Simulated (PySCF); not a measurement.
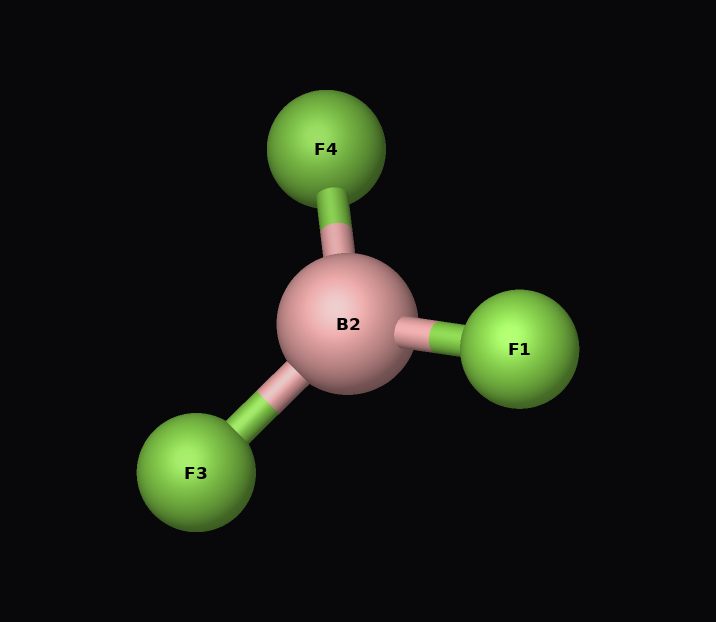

The geometry was computed by an optimisation with PBE0-D3(BJ)/def2-SVP. No frequency run is at hand to confirm it as a minimum. Properties computed with delta-SCF UKS SCAN, unc-def2-TZVP on the ionised atom, pcseg-1 elsewhere, spin-free X2C (PySCF 2.14.0).

Give the core-electron binding energies (to vacuum) of F1 1s, B2 1s.

| atom | level | binding energy (eV) |
| --- | --- | --- |
| F1 | 1s | 694.8 |
| B2 | 1s | 202.4 |

The PySCF run behind this (4 atoms in its input) needed 2.1 s (wall time) on one thread of Arm Neoverse V2, with a peak memory of 0.35 GiB. The host was shared with other jobs, which can slow a run.
